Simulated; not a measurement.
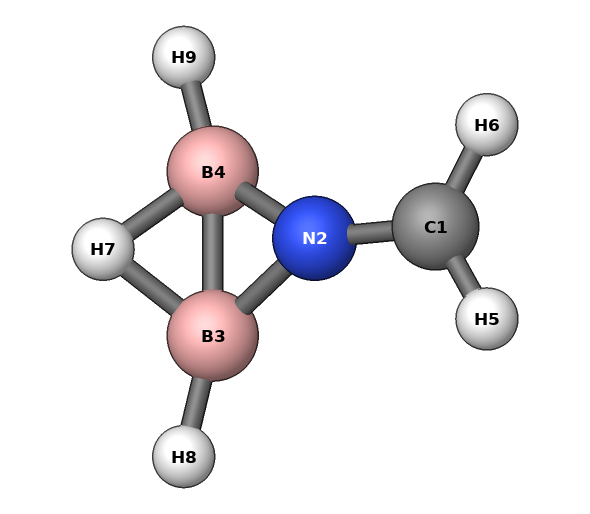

The questions are on Mulliken charges. The geometry was computed by an optimisation with PBE0-D4/def2-TZVP. No frequency run is at hand to confirm it as a minimum. Method: RKS PBE0-D4/def2-TZVP.

Question: Which atom carries the highest charge (most positive or least negative)?

Answer: H7 (0.15 e).

Question: And the lowest?

Answer: C1 (−0.27 e).

Give the Mulliken charges atom by atom.

```
atom  value (e)
  C1      −0.27
  N2       0.06
  B3      −0.16
  B4      −0.16
  H5       0.13
  H6       0.13
  H7       0.15
  H8       0.06
  H9       0.06
```

Mulliken values depend strongly on the basis set and can even reverse the polarity of a bond.

Time and hardware: a run of the PBE0-D4/def2-TZVP calculation behind this (9 atoms in its input) took 41 s on 2 threads of Intel Xeon Platinum 8259CL. The host was shared, and the program was a development build.
